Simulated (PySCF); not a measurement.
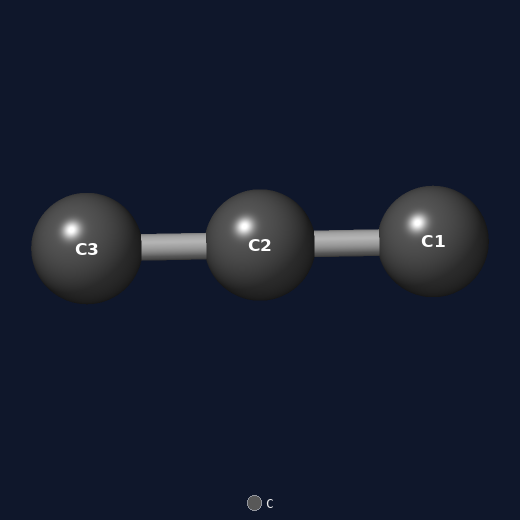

The atoms are numbered. Computed geometry: PBE0-D3(BJ)/def2-SVP optimisation. No frequency run is at hand to confirm it as a minimum.

Estimate the angles C1–C2–C3.

| angle | degrees |
| --- | --- |
| C1–C2–C3 | 180.0 |

The PBE0-D3(BJ)/def2-SVP geometry optimisation behind this (3 atoms in its input) needed 2.6 s of wall time on one thread (processor not recorded).
